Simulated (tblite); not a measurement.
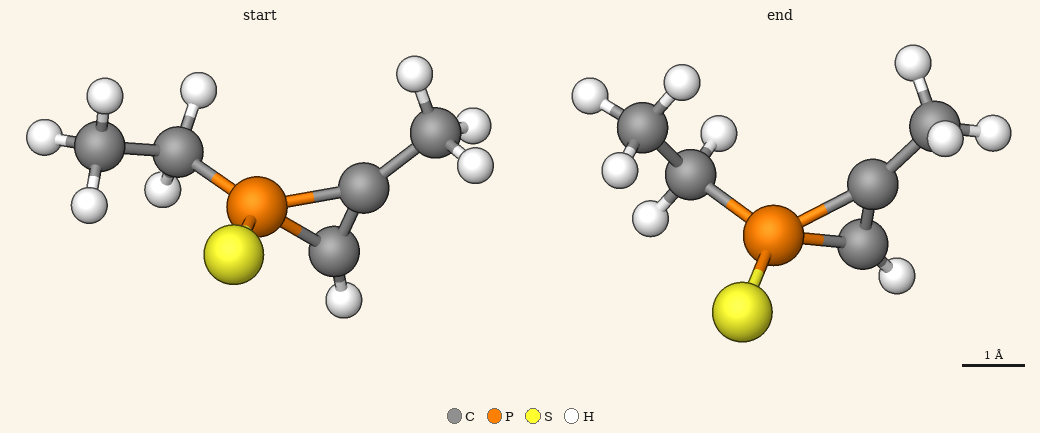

The structure of C₅H₉PS before (left) and after (right) a relaxation, at one scale.

A ball-and-stick model, seen at a tilt.

Method: tblite 0.8.0, GFN2-xTB geometry optimisation, gas phase. 

Question: Summarise the run.

Answer: The atom that moves furthest after the best rigid fit is an H atom (1.00 Å). Largest moves by element: H 1.00 Å, S 0.99 Å, P 0.51 Å, C 0.50 Å. Among the contacts that change: P–S 1.719 → 1.941 Å, C–C 1.517 → 1.470 Å, C–H 1.135 → 1.094 Å, C–P 1.811 → 1.851 Å. Among the angles between lasting bonds that change: C–C–H 149.9° → 140.0°, S–P–C 116.7° → 126.1°, C–P–C 120.4° → 111.0°. Among other motions, torsion angles change about C–P by about 50°, C–C by about 45°. Over 159 geometry steps the energy falls by 1.813 eV. The run took 0.87 s on 1 thread of Arm Neoverse V2 (shared host).
